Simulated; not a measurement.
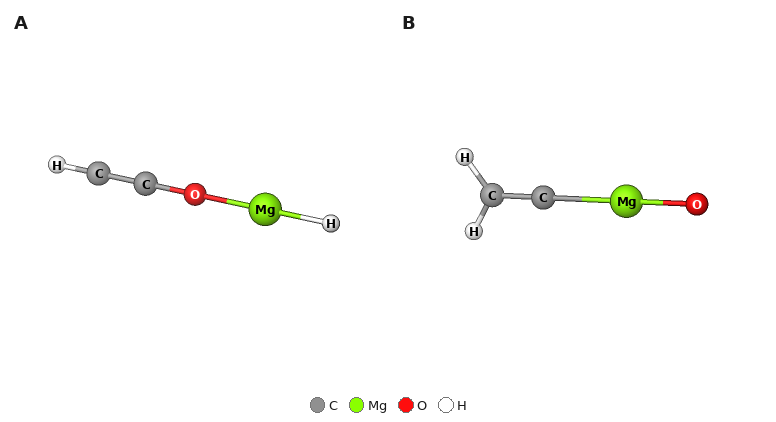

2 stationary structures of one formula. Geometries: PBE0-D4/def2-TZVP. Electronic energies: r2SCAN-D4/def2-TZVPP, without zero-point energy. No frequency run is at hand to confirm each as a minimum.

**Which structure is the most stable?**

A is lowest (C∞v); B lies 3.198 eV above it.

Time and hardware: of two timed runs behind this (r2SCAN-D4/def2-TZVPP), the shorter took 4.9 s of wall time and the longer 16 s, on 2 threads of Arm Neoverse N1. Shared hosts; development build.
